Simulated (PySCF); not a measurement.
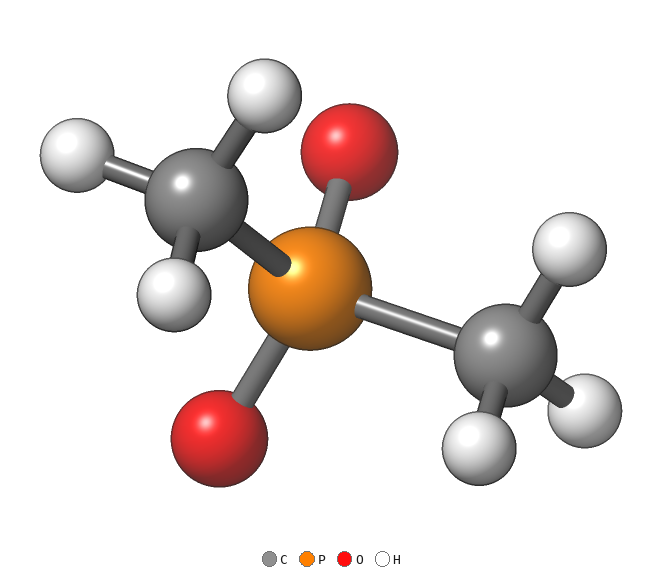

Charge −1, singlet. Computed geometry: GFN2-xTB optimisation. No frequency run is at hand to confirm it as a minimum. Level of theory: CAM-B3LYP/def2-SVPD, gas phase (PySCF 2.14.0).

Predict the main results.

The species is C₂H₆O₂P⁻ (`CP(C)(=O)[O-]`).
- HOMO energy (Kohn–Sham orbital): −3.49 eV
- mean static polarisability: 64.5 bohr³

The geometry is semi-empirical. Around P such bond lengths and angles can be off by a tenth of an ångström or more and by several degrees, and values that hang on the shape move with them.

Time and hardware: the TDDFT CAM-B3LYP/def2-SVPD run behind this (11 atoms in its input) took 19 s of wall time on one thread of Arm Neoverse V1, with a peak memory of 0.7 GiB. The host was shared with other jobs, which can slow a run.
